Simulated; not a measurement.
Consider C2H6AlBr···H2.

Input

```
crystal:
  periodic: [false, false, false]
  atoms:
    - { symbol: Al, position_ang: [0.030635, -0.141368, -0.09648] }
    - { symbol: H, position_ang: [0.034299, -0.221336, 1.480088] }
    - { symbol: C, position_ang: [1.773995, -0.120257, -1.015256] }
    - { symbol: H, position_ang: [2.118977, -1.145708, -1.279102] }
    - { symbol: H, position_ang: [1.723516, 0.451451, -1.966501] }
    - { symbol: H, position_ang: [2.569335, 0.331648, -0.385128] }
    - { symbol: C, position_ang: [-1.724072, -0.088663, -0.985049] }
    - { symbol: H, position_ang: [-2.377091, -0.94129, -0.696361] }
    - { symbol: H, position_ang: [-2.259382, 0.832323, -0.663124] }
    - { symbol: H, position_ang: [-1.662195, -0.070455, -2.092816] }
    - { symbol: Br, position_ang: [-0.034037, 3.060456, 1.560793] }
    - { symbol: H, position_ang: [-0.026981, 1.584199, 1.912136] }
basis:
  gaussian: { orbitals: def2-SVP }
hamiltonian:
  xc: blyp
  dispersion: d4
relax:
  f_tol: 0.03
  max_steps: 50
output:
  orbitals: {}
```

Launched as:

```sh
dft run input.yaml --threads 4 --pin off --max-ram 5120MiB --backend cpu --events-out ev --progress --plain --runs-dir out
```

The fields are those of the run's last geometry, not of the input's.

Theory: RKS BLYP-D4/def2-SVP.

What can the converged electron density and electron localisation function tell about the bonding?

C–Al (1.96 Å): ρ at the midpoint is about 0.71 e/Å³; the ELF peaks at about 0.95 between the atoms: a polar covalent bond.
Al–Br (2.31 Å): ρ is about 0.59 e/Å³ halfway; the ELF peaks at about 0.85 in the valence shell of Br, 1.1 Å from its nucleus, and is about 0.85 at the midpoint.

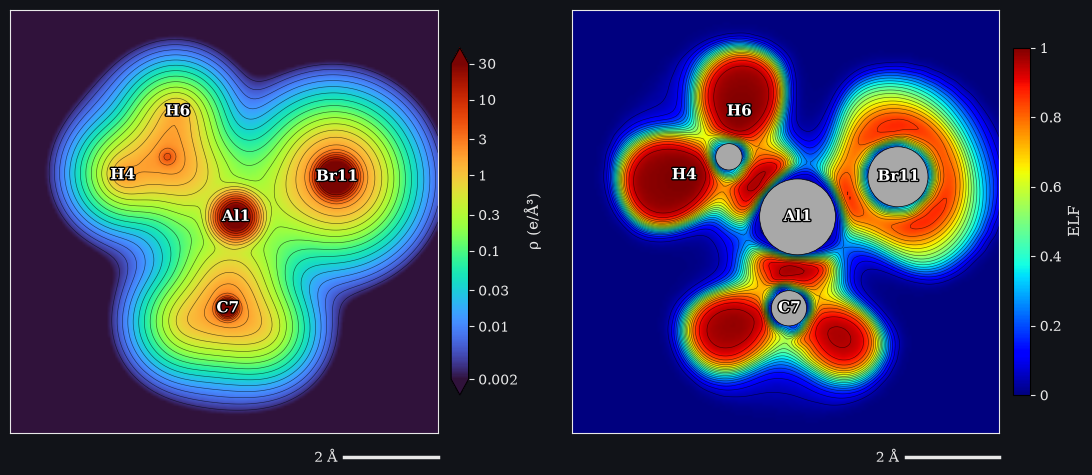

Computed electron density and electron localisation function on the plane of atoms C7, Al1 and Br11, in this order. Grey discs cover the atomic cores in the ELF map. 

Cost: the BLYP-D4/def2-SVP relaxation behind this (12 atoms in its input) took 28 s of wall time on 4 threads of Arm Neoverse V2, with a peak memory of 0.17 GiB. The host was shared, and the program was a development build.
